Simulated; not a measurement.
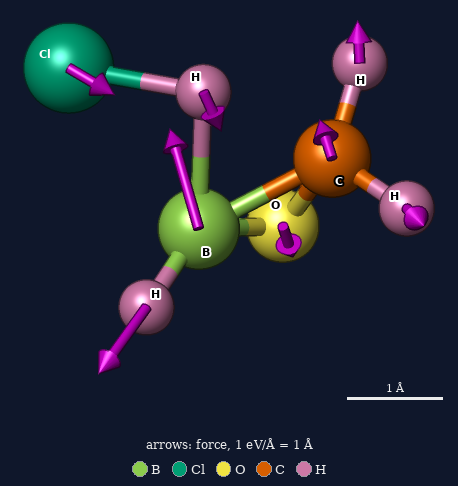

Starting geometry of CH4BClO with the computed forces as purple arrows. A ball-and-stick model, seen face on.

The reaction that was planned forms Cl2–H5, B1–C4 and breaks B1–Cl2, C4–H5 (atoms numbered from 1 in input order).

Computed with RKS PBE0-D4/def2-SVP. Set-up: held fixed: the distance between atoms 2 (Cl) and 5 (H), the distance between atoms 1 (B) and 4 (C), the distance between atoms 1 (B) and 2 (Cl), the distance between atoms 4 (C) and 5 (H), counting from 1; force threshold 0.04 eV/Å; at most 150 steps.

Is this structure relaxed? If not, where do the atoms go?

It isn't relaxed: the largest force vector, on the B atom, is 1.17 eV/Å. The final displacements follow the starting forces only in part (cosine between the two patterns 0.49). An H atom moves most after the best rigid fit: 0.064 Å. By element the largest moves are H 0.064 Å, O 0.047 Å, C 0.043 Å, Cl 0.043 Å, B 0.029 Å. Some distances before and after: B–H 1.553 → 1.494 Å, B–H 1.157 → 1.195 Å, B–O 1.344 → 1.356 Å, C–H 1.088 → 1.099 Å. Among the angles between lasting bonds that change: O–C–H 111.0° → 113.3°, B–C–H 130.5° → 128.3°, O–C–H 113.6° → 115.6°. Over 4 accepted moves (5 points after the start) the energy falls by 6.07 kJ/mol. The largest force component left free by the constraints goes from 0.7 to 0.0062 eV/Å. The line search rejected the trial step at point 4 of the run, counted from 0.

Run time: the PBE0-D4/def2-SVP run behind this (8 atoms in its input) took 13 s of wall time on 2 threads of Arm Neoverse V1. The command was `dft run in.yaml --threads 2 --pin off --events-out ev --progress --plain --max-ram 4352MiB`. The host was shared with other jobs. The program was a development build.
